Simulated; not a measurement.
**Molecular dynamics of ZnHClO (part 1 of 4)**

- system: ZnHClO
- method: RKS PBE0/def2-SVP

It belongs to a series of runs on one base structure; here: dynamics from the start. Figures and captions count atoms from 1; the log counts them from 0 in places.

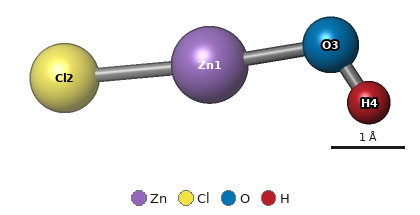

The input geometry (ball-and-stick view, seen at a tilt; atoms are numbered from 1 in the order of the input). Sticks mark near contacts. Bond lengths as drawn: Cl–Zn 2.10 Å, H–O 0.96 Å and O–Zn 1.77 Å.

### Key numbers

| quantity | value |
| --- | --- |
| outcome | finished |
| mean temperature over the second half | 1248 K |
| trajectory | 150 steps, 37.5 fs |
| ensemble | nve |
| temperature in the input | 3000.0 K |
| time step | 0.25 fs |
| potential energy (last step) | −62981.1997 eV |
| mean-field energy (last step) | −62981.1997 eV |
| largest force (length of the vector) (last step) | 3.498 eV/Å |
| hardware | 1 thread of Arm Neoverse V2, 24 GiB of memory available, shared host |
| wall time | 4.9 min |
| peak memory | 0.13 GiB |

So short a trajectory is not equilibrated.

### Input file
```yaml
crystal:
  periodic: [false, false, false]
  atoms:
    - { symbol: Zn, position_ang: [0.017738, -0.063891, 0.046237] }
    - { symbol: Cl, position_ang: [-0.010268, 0.036984, 2.142992] }
    - { symbol: O, position_ang: [0.008152, -0.029364, -1.720517] }
    - { symbol: H, position_ang: [0.239077, -0.861129, -2.145812] }
basis:
  gaussian: { orbitals: def2-SVP }
hamiltonian:
  xc: pbe0
md:
  timestep: 0.25
  n_steps: 150
  ensemble: nve
  temperature: 3000.0
  initial_velocities: maxwell_boltzmann
  seed: 865868
```

Launched with:
```bash
dft run input.yaml --threads 1 --pin off --max-ram 2048MiB --backend cpu --events-out ev --progress --plain --runs-dir out
```

### Log
```
Engine: dft, aarch64-unknown-linux-gnu
Functional definition: PBE0
  parameter a = 0.25
  parameter kappa = 0.804
  parameter beta = 0.06672455060314922
  exchange = (1 - a)*pbe_x(kappa = kappa, mu = beta*pi^2/3) + a*exact_x
  correlation = pbe_c(beta = beta)
676 factors; integrals over basis functions are off by at most 3.4e-4 eV
mean field evaluation 1: about -62975.5945 eV, gradient 6.0e1 eV
mean field evaluation 2: about -62946.6966 eV, gradient 1.3e2 eV
mean field evaluation 4: about -62981.7024 eV, gradient 9.1e0 eV
mean field evaluation 8: about -62981.9075 eV, gradient 3.5e-1 eV
mean field evaluation 16: about -62981.9078 eV, gradient 7.8e-5 eV
mean field -62981.90780967 eV, -2314.5424213348 hartree, gradient 7.8e-5 eV, S^2 0.000000; 0 other end points of the search recorded, 0 dependent functions left out
the calculation of the forces begins
reference -62981.90784075 eV, -2314.5424224770 hartree; 28, 28 occupied and 40, 40 virtual orbitals, 676 factors
md step     0: t =     0.00 fs  T =  3000.0 K  F+E_penalty+E_count = -62981.90780967 eV  E_kin = 0.775560 eV  conserved = -62981.13224967 eV  (27 SCF iters)
these checks for a lower state are left out or cut short: starts, cluster_reference, orbital_swaps, neighbouring_geometries, increment
676 factors; integrals over basis functions are off by at most 3.3e-4 eV
mean field -62981.90182704 eV, -2314.5422014774 hartree, gradient 2.6e-5 eV, S^2 0.000000; 0 other end points of the search recorded, 0 dependent functions left out
the calculation of the forces begins
reference -62981.90185822 eV, -2314.5422026234 hartree; 28, 28 occupied and 40, 40 virtual orbitals, 676 factors
md step     1: t =     0.25 fs  T =  2977.3 K  F+E_penalty+E_count = -62981.90182704 eV  E_kin = 0.769702 eV  conserved = -62981.13212527 eV  (31 SCF iters)
[... from here on the SCF iterations and repeated set-up lines of each step are left out, up to the last step ...]
md step     2: t =     0.50 fs  T =  2913.2 K  F+E_penalty+E_count = -62981.88506536 eV  E_kin = 0.753115 eV  conserved = -62981.13194990 eV  (31 SCF iters)
md step     3: t =     0.75 fs  T =  2817.1 K  F+E_penalty+E_count = -62981.86002898 eV  E_kin = 0.728274 eV  conserved = -62981.13175505 eV  (32 SCF iters)
md step     4: t =     1.00 fs  T =  2700.2 K  F+E_penalty+E_count = -62981.82961037 eV  E_kin = 0.698046 eV  conserved = -62981.13156451 eV  (32 SCF iters)
md step     5: t =     1.25 fs  T =  2573.6 K  F+E_penalty+E_count = -62981.79671018 eV  E_kin = 0.665317 eV  conserved = -62981.13139357 eV  (32 SCF iters)
md step     6: t =     1.50 fs  T =  2447.5 K  F+E_penalty+E_count = -62981.76397919 eV  E_kin = 0.632728 eV  conserved = -62981.13125110 eV  (24 SCF iters)
md step     7: t =     1.75 fs  T =  2330.6 K  F+E_penalty+E_count = -62981.73366051 eV  E_kin = 0.602520 eV  conserved = -62981.13114097 eV  (24 SCF iters)
md step     8: t =     2.00 fs  T =  2229.8 K  F+E_penalty+E_count = -62981.70750686 eV  E_kin = 0.576442 eV  conserved = -62981.13106510 eV  (24 SCF iters)
md step     9: t =     2.25 fs  T =  2149.6 K  F+E_penalty+E_count = -62981.68674095 eV  E_kin = 0.555717 eV  conserved = -62981.13102345 eV  (24 SCF iters)
md step    10: t =     2.50 fs  T =  2092.8 K  F+E_penalty+E_count = -62981.67204257 eV  E_kin = 0.541027 eV  conserved = -62981.13101603 eV  (25 SCF iters)
md step    11: t =     2.75 fs  T =  2059.8 K  F+E_penalty+E_count = -62981.66354391 eV  E_kin = 0.532501 eV  conserved = -62981.13104295 eV  (24 SCF iters)
md step    12: t =     3.00 fs  T =  2049.1 K  F+E_penalty+E_count = -62981.66082728 eV  E_kin = 0.529723 eV  conserved = -62981.13110434 eV  (25 SCF iters)
md step    13: t =     3.25 fs  T =  2056.8 K  F+E_penalty+E_count = -62981.66292572 eV  E_kin = 0.531725 eV  conserved = -62981.13120096 eV  (25 SCF iters)
md step    14: t =     3.50 fs  T =  2077.2 K  F+E_penalty+E_count = -62981.66832744 eV  E_kin = 0.536996 eV  conserved = -62981.13133115 eV  (25 SCF iters)
md step    15: t =     3.75 fs  T =  2102.4 K  F+E_penalty+E_count = -62981.67500552 eV  E_kin = 0.543513 eV  conserved = -62981.13149205 eV  (32 SCF iters)
md step    16: t =     4.00 fs  T =  2122.9 K  F+E_penalty+E_count = -62981.68048405 eV  E_kin = 0.548808 eV  conserved = -62981.13167633 eV  (33 SCF iters)
md step    17: t =     4.25 fs  T =  2127.9 K  F+E_penalty+E_count = -62981.68197368 eV  E_kin = 0.550103 eV  conserved = -62981.13187042 eV  (32 SCF iters)
md step    18: t =     4.50 fs  T =  2106.4 K  F+E_penalty+E_count = -62981.67660398 eV  E_kin = 0.544552 eV  conserved = -62981.13205236 eV  (32 SCF iters)
md step    19: t =     4.75 fs  T =  2048.5 K  F+E_penalty+E_count = -62981.66177833 eV  E_kin = 0.529587 eV  conserved = -62981.13219180 eV  (27 SCF iters)
md step    20: t =     5.00 fs  T =  1947.2 K  F+E_penalty+E_count = -62981.63565094 eV  E_kin = 0.503399 eV  conserved = -62981.13225216 eV  (32 SCF iters)
md step    21: t =     5.25 fs  T =  1800.6 K  F+E_penalty+E_count = -62981.59768114 eV  E_kin = 0.465483 eV  conserved = -62981.13219806 eV  (32 SCF iters)
md step    22: t =     5.50 fs  T =  1613.6 K  F+E_penalty+E_count = -62981.54914707 eV  E_kin = 0.417139 eV  conserved = -62981.13200793 eV  (32 SCF iters)
md step    23: t =     5.75 fs  T =  1399.3 K  F+E_penalty+E_count = -62981.49342621 eV  E_kin = 0.361736 eV  conserved = -62981.13168994 eV  (32 SCF iters)
md step    24: t =     6.00 fs  T =  1177.9 K  F+E_penalty+E_count = -62981.43581391 eV  E_kin = 0.304521 eV  conserved = -62981.13129273 eV  (32 SCF iters)
md step    25: t =     6.25 fs  T =   974.1 K  F+E_penalty+E_count = -62981.38272819 eV  E_kin = 0.251824 eV  conserved = -62981.13090380 eV  (25 SCF iters)
md step    26: t =     6.50 fs  T =   811.3 K  F+E_penalty+E_count = -62981.34035286 eV  E_kin = 0.209728 eV  conserved = -62981.13062509 eV  (25 SCF iters)
md step    27: t =     6.75 fs  T =   706.1 K  F+E_penalty+E_count = -62981.31307590 eV  E_kin = 0.182538 eV  conserved = -62981.13053759 eV  (23 SCF iters)
md step    28: t =     7.00 fs  T =   663.8 K  F+E_penalty+E_count = -62981.30227375 eV  E_kin = 0.171608 eV  conserved = -62981.13066544 eV  (24 SCF iters)
md step    29: t =     7.25 fs  T =   676.9 K  F+E_penalty+E_count = -62981.30594989 eV  E_kin = 0.174985 eV  conserved = -62981.13096516 eV  (23 SCF iters)
md step    30: t =     7.50 fs  T =   727.4 K  F+E_penalty+E_count = -62981.31938475 eV  E_kin = 0.188039 eV  conserved = -62981.13134593 eV  (23 SCF iters)
md step    31: t =     7.75 fs  T =   792.2 K  F+E_penalty+E_count = -62981.33650988 eV  E_kin = 0.204803 eV  conserved = -62981.13170639 eV  (32 SCF iters)
md step    32: t =     8.00 fs  T =   849.0 K  F+E_penalty+E_count = -62981.35145689 eV  E_kin = 0.219487 eV  conserved = -62981.13196999 eV  (32 SCF iters)
md step    33: t =     8.25 fs  T =   880.6 K  F+E_penalty+E_count = -62981.35976190 eV  E_kin = 0.227661 eV  conserved = -62981.13210101 eV  (32 SCF iters)
md step    34: t =     8.50 fs  T =   877.6 K  F+E_penalty+E_count = -62981.35896699 eV  E_kin = 0.226865 eV  conserved = -62981.13210205 eV  (33 SCF iters)
md step    35: t =     8.75 fs  T =   838.0 K  F+E_penalty+E_count = -62981.34863848 eV  E_kin = 0.216638 eV  conserved = -62981.13200039 eV  (32 SCF iters)
md step    36: t =     9.00 fs  T =   766.5 K  F+E_penalty+E_count = -62981.32999254 eV  E_kin = 0.198160 eV  conserved = -62981.13183282 eV  (33 SCF iters)
md step    37: t =     9.25 fs  T =   672.0 K  F+E_penalty+E_count = -62981.30535249 eV  E_kin = 0.173718 eV  conserved = -62981.13163457 eV  (33 SCF iters)
md step    38: t =     9.50 fs  T =   565.4 K  F+E_penalty+E_count = -62981.27760906 eV  E_kin = 0.146176 eV  conserved = -62981.13143349 eV  (26 SCF iters)
md step    39: t =     9.75 fs  T =   458.5 K  F+E_penalty+E_count = -62981.24977811 eV  E_kin = 0.118529 eV  conserved = -62981.13124910 eV  (24 SCF iters)
md step    40: t =    10.00 fs  T =   362.0 K  F+E_penalty+E_count = -62981.22468281 eV  E_kin = 0.093590 eV  conserved = -62981.13109269 eV  (24 SCF iters)
md step    41: t =    10.25 fs  T =   285.4 K  F+E_penalty+E_count = -62981.20475346 eV  E_kin = 0.073783 eV  conserved = -62981.13097033 eV  (24 SCF iters)
md step    42: t =    10.50 fs  T =   236.1 K  F+E_penalty+E_count = -62981.19191418 eV  E_kin = 0.061030 eV  conserved = -62981.13088430 eV  (23 SCF iters)
md step    43: t =    10.75 fs  T =   219.3 K  F+E_penalty+E_count = -62981.18752959 eV  E_kin = 0.056694 eV  conserved = -62981.13083510 eV  (24 SCF iters)
md step    44: t =    11.00 fs  T =   238.1 K  F+E_penalty+E_count = -62981.19238517 eV  E_kin = 0.061563 eV  conserved = -62981.13082243 eV  (24 SCF iters)
md step    45: t =    11.25 fs  T =   293.4 K  F+E_penalty+E_count = -62981.20668387 eV  E_kin = 0.075838 eV  conserved = -62981.13084599 eV  (21 SCF iters)
md step    46: t =    11.50 fs  T =   383.5 K  F+E_penalty+E_count = -62981.23004815 eV  E_kin = 0.099142 eV  conserved = -62981.13090568 eV  (23 SCF iters)
md step    47: t =    11.75 fs  T =   504.9 K  F+E_penalty+E_count = -62981.26152380 eV  E_kin = 0.130522 eV  conserved = -62981.13100139 eV  (24 SCF iters)
md step    48: t =    12.00 fs  T =   651.6 K  F+E_penalty+E_count = -62981.29958830 eV  E_kin = 0.168456 eV  conserved = -62981.13113245 eV  (24 SCF iters)
md step    49: t =    12.25 fs  T =   815.7 K  F+E_penalty+E_count = -62981.34217356 eV  E_kin = 0.210877 eV  conserved = -62981.13129645 eV  (25 SCF iters)
md step    50: t =    12.50 fs  T =   987.3 K  F+E_penalty+E_count = -62981.38671932 eV  E_kin = 0.255232 eV  conserved = -62981.13148724 eV  (32 SCF iters)
md step    51: t =    12.75 fs  T =  1155.0 K  F+E_penalty+E_count = -62981.43028364 eV  E_kin = 0.298589 eV  conserved = -62981.13169460 eV  (33 SCF iters)
md step    52: t =    13.00 fs  T =  1306.8 K  F+E_penalty+E_count = -62981.46973293 eV  E_kin = 0.337833 eV  conserved = -62981.13190002 eV  (33 SCF iters)
md step    53: t =    13.25 fs  T =  1431.1 K  F+E_penalty+E_count = -62981.50204528 eV  E_kin = 0.369969 eV  conserved = -62981.13207597 eV  (32 SCF iters)
md step    54: t =    13.50 fs  T =  1518.4 K  F+E_penalty+E_count = -62981.52473816 eV  E_kin = 0.392549 eV  conserved = -62981.13218937 eV  (32 SCF iters)
md step    55: t =    13.75 fs  T =  1563.5 K  F+E_penalty+E_count = -62981.53638965 eV  E_kin = 0.404186 eV  conserved = -62981.13220342 eV  (33 SCF iters)
md step    56: t =    14.00 fs  T =  1567.0 K  F+E_penalty+E_count = -62981.53717905 eV  E_kin = 0.405089 eV  conserved = -62981.13208985 eV  (32 SCF iters)
md step    57: t =    14.25 fs  T =  1537.4 K  F+E_penalty+E_count = -62981.52927906 eV  E_kin = 0.397436 eV  conserved = -62981.13184305 eV  (32 SCF iters)
md step    58: t =    14.50 fs  T =  1490.8 K  F+E_penalty+E_count = -62981.51688608 eV  E_kin = 0.385392 eV  conserved = -62981.13149383 eV  (26 SCF iters)
md step    59: t =    14.75 fs  T =  1448.9 K  F+E_penalty+E_count = -62981.50569342 eV  E_kin = 0.374580 eV  conserved = -62981.13111360 eV  (25 SCF iters)
md step    60: t =    15.00 fs  T =  1435.0 K  F+E_penalty+E_count = -62981.50176391 eV  E_kin = 0.370963 eV  conserved = -62981.13080046 eV  (24 SCF iters)
md step    61: t =    15.25 fs  T =  1467.5 K  F+E_penalty+E_count = -62981.51002481 eV  E_kin = 0.379378 eV  conserved = -62981.13064694 eV  (24 SCF iters)
md step    62: t =    15.50 fs  T =  1555.6 K  F+E_penalty+E_count = -62981.53286878 eV  E_kin = 0.402166 eV  conserved = -62981.13070256 eV  (25 SCF iters)
md step    63: t =    15.75 fs  T =  1696.0 K  F+E_penalty+E_count = -62981.56941133 eV  E_kin = 0.438460 eV  conserved = -62981.13095175 eV  (23 SCF iters)
md step    64: t =    16.00 fs  T =  1873.8 K  F+E_penalty+E_count = -62981.61572535 eV  E_kin = 0.484405 eV  conserved = -62981.13132040 eV  (24 SCF iters)
md step    65: t =    16.25 fs  T =  2066.5 K  F+E_penalty+E_count = -62981.66595175 eV  E_kin = 0.534243 eV  conserved = -62981.13170898 eV  (32 SCF iters)
md step    66: t =    16.50 fs  T =  2250.5 K  F+E_penalty+E_count = -62981.71381805 eV  E_kin = 0.581790 eV  conserved = -62981.13202842 eV  (32 SCF iters)
md step    67: t =    16.75 fs  T =  2405.2 K  F+E_penalty+E_count = -62981.75401590 eV  E_kin = 0.621790 eV  conserved = -62981.13222588 eV  (32 SCF iters)
md step    68: t =    17.00 fs  T =  2517.3 K  F+E_penalty+E_count = -62981.78305783 eV  E_kin = 0.650769 eV  conserved = -62981.13228883 eV  (32 SCF iters)
md step    69: t =    17.25 fs  T =  2581.2 K  F+E_penalty+E_count = -62981.79952636 eV  E_kin = 0.667291 eV  conserved = -62981.13223543 eV  (32 SCF iters)
md step    70: t =    17.50 fs  T =  2598.4 K  F+E_penalty+E_count = -62981.80384606 eV  E_kin = 0.671747 eV  conserved = -62981.13209941 eV  (32 SCF iters)
md step    71: t =    17.75 fs  T =  2575.7 K  F+E_penalty+E_count = -62981.79779794 eV  E_kin = 0.665881 eV  conserved = -62981.13191691 eV  (33 SCF iters)
md step    72: t =    18.00 fs  T =  2523.0 K  F+E_penalty+E_count = -62981.78397328 eV  E_kin = 0.652254 eV  conserved = -62981.13171882 eV  (33 SCF iters)
md step    73: t =    18.25 fs  T =  2451.5 K  F+E_penalty+E_count = -62981.76529138 eV  E_kin = 0.633763 eV  conserved = -62981.13152793 eV  (32 SCF iters)
md step    74: t =    18.50 fs  T =  2372.3 K  F+E_penalty+E_count = -62981.74463384 eV  E_kin = 0.613275 eV  conserved = -62981.13135857 eV  (25 SCF iters)
md step    75: t =    18.75 fs  T =  2295.3 K  F+E_penalty+E_count = -62981.72460092 eV  E_kin = 0.593382 eV  conserved = -62981.13121873 eV  (24 SCF iters)
md step    76: t =    19.00 fs  T =  2229.1 K  F+E_penalty+E_count = -62981.70736659 eV  E_kin = 0.576255 eV  conserved = -62981.13111201 eV  (24 SCF iters)
md step    77: t =    19.25 fs  T =  2180.0 K  F+E_penalty+E_count = -62981.69460436 eV  E_kin = 0.563565 eV  conserved = -62981.13103948 eV  (28 SCF iters)
md step    78: t =    19.50 fs  T =  2152.5 K  F+E_penalty+E_count = -62981.68745632 eV  E_kin = 0.556455 eV  conserved = -62981.13100104 eV  (25 SCF iters)
md step    79: t =    19.75 fs  T =  2148.9 K  F+E_penalty+E_count = -62981.68652465 eV  E_kin = 0.555528 eV  conserved = -62981.13099636 eV  (25 SCF iters)
md step    80: t =    20.00 fs  T =  2169.5 K  F+E_penalty+E_count = -62981.69187184 eV  E_kin = 0.560847 eV  conserved = -62981.13102528 eV  (25 SCF iters)
md step    81: t =    20.25 fs  T =  2212.3 K  F+E_penalty+E_count = -62981.70302260 eV  E_kin = 0.571935 eV  conserved = -62981.13108788 eV  (24 SCF iters)
md step    82: t =    20.50 fs  T =  2273.6 K  F+E_penalty+E_count = -62981.71896693 eV  E_kin = 0.587783 eV  conserved = -62981.13118411 eV  (25 SCF iters)
md step    83: t =    20.75 fs  T =  2347.4 K  F+E_penalty+E_count = -62981.73817006 eV  E_kin = 0.606857 eV  conserved = -62981.13131293 eV  (25 SCF iters)
md step    84: t =    21.00 fs  T =  2425.8 K  F+E_penalty+E_count = -62981.75860168 eV  E_kin = 0.627131 eV  conserved = -62981.13147111 eV  (25 SCF iters)
md step    85: t =    21.25 fs  T =  2499.4 K  F+E_penalty+E_count = -62981.77780356 eV  E_kin = 0.646152 eV  conserved = -62981.13165148 eV  (32 SCF iters)
md step    86: t =    21.50 fs  T =  2557.6 K  F+E_penalty+E_count = -62981.79302095 eV  E_kin = 0.661180 eV  conserved = -62981.13184106 eV  (32 SCF iters)
md step    87: t =    21.75 fs  T =  2589.4 K  F+E_penalty+E_count = -62981.80142510 eV  E_kin = 0.669406 eV  conserved = -62981.13201899 eV  (32 SCF iters)
md step    88: t =    22.00 fs  T =  2585.1 K  F+E_penalty+E_count = -62981.80045024 eV  E_kin = 0.668294 eV  conserved = -62981.13215653 eV  (32 SCF iters)
md step    89: t =    22.25 fs  T =  2537.6 K  F+E_penalty+E_count = -62981.78824446 eV  E_kin = 0.656025 eV  conserved = -62981.13221927 eV  (32 SCF iters)
md step    90: t =    22.50 fs  T =  2444.8 K  F+E_penalty+E_count = -62981.76419236 eV  E_kin = 0.632019 eV  conserved = -62981.13217379 eV  (32 SCF iters)
md step    91: t =    22.75 fs  T =  2310.9 K  F+E_penalty+E_count = -62981.72940060 eV  E_kin = 0.597401 eV  conserved = -62981.13199954 eV  (32 SCF iters)
md step    92: t =    23.00 fs  T =  2147.9 K  F+E_penalty+E_count = -62981.68696724 eV  E_kin = 0.555264 eV  conserved = -62981.13170322 eV  (32 SCF iters)
md step    93: t =    23.25 fs  T =  1974.7 K  F+E_penalty+E_count = -62981.64182345 eV  E_kin = 0.510494 eV  conserved = -62981.13132967 eV  (32 SCF iters)
md step    94: t =    23.50 fs  T =  1814.3 K  F+E_penalty+E_count = -62981.59999995 eV  E_kin = 0.469040 eV  conserved = -62981.13095998 eV  (25 SCF iters)
md step    95: t =    23.75 fs  T =  1689.1 K  F+E_penalty+E_count = -62981.56736307 eV  E_kin = 0.436672 eV  conserved = -62981.13069121 eV  (24 SCF iters)
md step    96: t =    24.00 fs  T =  1615.1 K  F+E_penalty+E_count = -62981.54813563 eV  E_kin = 0.417534 eV  conserved = -62981.13060150 eV  (24 SCF iters)
md step    97: t =    24.25 fs  T =  1597.6 K  F+E_penalty+E_count = -62981.54371888 eV  E_kin = 0.413001 eV  conserved = -62981.13071746 eV  (28 SCF iters)
md step    98: t =    24.50 fs  T =  1629.6 K  F+E_penalty+E_count = -62981.55229424 eV  E_kin = 0.421292 eV  conserved = -62981.13100188 eV  (24 SCF iters)
md step    99: t =    24.75 fs  T =  1694.3 K  F+E_penalty+E_count = -62981.56937879 eV  E_kin = 0.438008 eV  conserved = -62981.13137086 eV  (24 SCF iters)
md step   100: t =    25.00 fs  T =  1769.2 K  F+E_penalty+E_count = -62981.58909217 eV  E_kin = 0.457364 eV  conserved = -62981.13172802 eV  (32 SCF iters)
md step   101: t =    25.25 fs  T =  1832.1 K  F+E_penalty+E_count = -62981.60562951 eV  E_kin = 0.473632 eV  conserved = -62981.13199776 eV  (32 SCF iters)
md step   102: t =    25.50 fs  T =  1865.6 K  F+E_penalty+E_count = -62981.61444581 eV  E_kin = 0.482303 eV  conserved = -62981.13214241 eV  (32 SCF iters)
md step   103: t =    25.75 fs  T =  1859.5 K  F+E_penalty+E_count = -62981.61288360 eV  E_kin = 0.480723 eV  conserved = -62981.13216088 eV  (32 SCF iters)
md step   104: t =    26.00 fs  T =  1810.9 K  F+E_penalty+E_count = -62981.60024232 eV  E_kin = 0.468166 eV  conserved = -62981.13207673 eV  (32 SCF iters)
md step   105: t =    26.25 fs  T =  1723.4 K  F+E_penalty+E_count = -62981.57745763 eV  E_kin = 0.445533 eV  conserved = -62981.13192507 eV  (32 SCF iters)
md step   106: t =    26.50 fs  T =  1604.7 K  F+E_penalty+E_count = -62981.54659689 eV  E_kin = 0.414858 eV  conserved = -62981.13173909 eV  (32 SCF iters)
md step   107: t =    26.75 fs  T =  1465.3 K  F+E_penalty+E_count = -62981.51034712 eV  E_kin = 0.378801 eV  conserved = -62981.13154635 eV  (32 SCF iters)
md step   108: t =    27.00 fs  T =  1316.0 K  F+E_penalty+E_count = -62981.47158339 eV  E_kin = 0.340218 eV  conserved = -62981.13136582 eV  (25 SCF iters)
md step   109: t =    27.25 fs  T =  1167.6 K  F+E_penalty+E_count = -62981.43305632 eV  E_kin = 0.301847 eV  conserved = -62981.13120926 eV  (25 SCF iters)
md step   110: t =    27.50 fs  T =  1029.3 K  F+E_penalty+E_count = -62981.39718971 eV  E_kin = 0.266107 eV  conserved = -62981.13108283 eV  (25 SCF iters)
md step   111: t =    27.75 fs  T =   908.9 K  F+E_penalty+E_count = -62981.36596547 eV  E_kin = 0.234976 eV  conserved = -62981.13098905 eV  (25 SCF iters)
md step   112: t =    28.00 fs  T =   812.1 K  F+E_penalty+E_count = -62981.34086776 eV  E_kin = 0.209939 eV  conserved = -62981.13092845 eV  (24 SCF iters)
md step   113: t =    28.25 fs  T =   742.5 K  F+E_penalty+E_count = -62981.32286201 eV  E_kin = 0.191961 eV  conserved = -62981.13090077 eV  (24 SCF iters)
md step   114: t =    28.50 fs  T =   702.0 K  F+E_penalty+E_count = -62981.31239073 eV  E_kin = 0.181485 eV  conserved = -62981.13090565 eV  (25 SCF iters)
md step   115: t =    28.75 fs  T =   690.2 K  F+E_penalty+E_count = -62981.30937500 eV  E_kin = 0.178432 eV  conserved = -62981.13094301 eV  (24 SCF iters)
md step   116: t =    29.00 fs  T =   704.8 K  F+E_penalty+E_count = -62981.31321646 eV  E_kin = 0.182203 eV  conserved = -62981.13101297 eV  (25 SCF iters)
md step   117: t =    29.25 fs  T =   741.5 K  F+E_penalty+E_count = -62981.32280076 eV  E_kin = 0.191685 eV  conserved = -62981.13111527 eV  (24 SCF iters)
md step   118: t =    29.50 fs  T =   794.0 K  F+E_penalty+E_count = -62981.33650994 eV  E_kin = 0.205261 eV  conserved = -62981.13124880 eV  (28 SCF iters)
md step   119: t =    29.75 fs  T =   854.3 K  F+E_penalty+E_count = -62981.35225559 eV  E_kin = 0.220846 eV  conserved = -62981.13140979 eV  (25 SCF iters)
```
